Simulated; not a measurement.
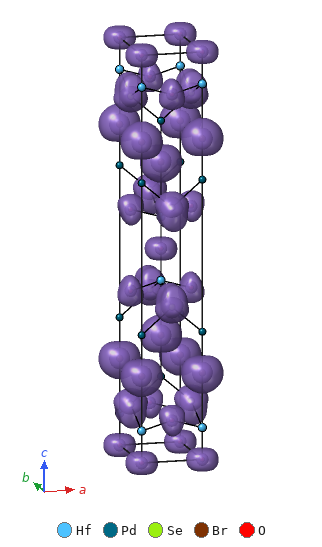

The picture shows: Hf$_{2}$Pd$_{2}$Se$_{2}$Br$_{2}$O$_{3}$. Isosurface of the electron localisation function at 0.7 (purple), seen slightly off an axis. Core shells and regions of very low density are left out. Sticks mark near contacts.

Space group Immm; a generated structure, not necessarily the stable one.

Level of theory: Kohn-Sham DFT of a periodic cell, LDA, built-in PAW.

Core electrons are frozen (PAW), and the valence fields are smoothed inside the atomic spheres.

```cif
data_structure
_symmetry_space_group_name_H-M 'P 1'
_symmetry_Int_Tables_number 1
_cell_length_a 3.6871
_cell_length_b 5.0334
_cell_length_c 24.5209
_cell_angle_alpha 90.000
_cell_angle_beta 90.000
_cell_angle_gamma 90.000
_cell_volume 455.07
loop_
_atom_site_label
_atom_site_type_symbol
_atom_site_fract_x
_atom_site_fract_y
_atom_site_fract_z
_atom_site_occupancy
Hf1 Hf 0.50000 0.50000 0.42177 1
Hf2 Hf 0.00000 0.00000 0.92177 1
Hf3 Hf 0.00000 0.00000 0.07823 1
Hf4 Hf 0.50000 0.50000 0.57823 1
Pd1 Pd 0.50000 0.50000 0.18651 1
Pd2 Pd 0.00000 0.00000 0.68651 1
Pd3 Pd 0.00000 0.00000 0.31349 1
Pd4 Pd 0.50000 0.50000 0.81349 1
Se1 Se 0.00000 0.50000 0.12213 1
Se2 Se 0.50000 0.00000 0.62213 1
Se3 Se 0.50000 0.00000 0.37787 1
Se4 Se 0.00000 0.50000 0.87787 1
Br1 Br 0.50000 0.50000 0.28729 1
Br2 Br 0.00000 0.00000 0.78729 1
Br3 Br 0.00000 0.00000 0.21271 1
Br4 Br 0.50000 0.50000 0.71271 1
O1 O 0.00000 0.50000 0.39972 1
O2 O 0.50000 0.00000 0.89972 1
O3 O 0.50000 0.00000 0.10028 1
O4 O 0.00000 0.50000 0.60028 1
O5 O 0.00000 0.00000 0.00000 1
O6 O 0.50000 0.50000 0.50000 1
```

> What do the ELF domains correspond to?

The ELF exceeds this value in four regions wrapped around Br (the valence shell of each), six regions wrapped around O (the valence shell of each) and four regions wrapped around Se (the valence shell of each), counted in one cell of 22 atoms. Regions shared between cells count once.

Values along some short contacts:
Hf–O (1.92 Å): the ELF peaks at about 0.80 in the valence shell of O, 0.6 Å from its nucleus, and drops to about 0.25 between the two atoms (no localised pair shows between them). Pd–Se (2.43 Å): the ELF is about 0.40 at the midpoint.

Cost: a run of the LDA cell relaxation behind this (11 atoms in its input) took 2.4 min of wall time on 8 threads of Arm Neoverse V1, with a peak memory of 1.7 GiB. Launch command: `dft run input.yaml --threads 8 --pin off --max-ram 20480MiB --backend cpu --events-out ev --progress --plain --runs-dir out`. The host was shared, so the time is rough. The program was a development build.
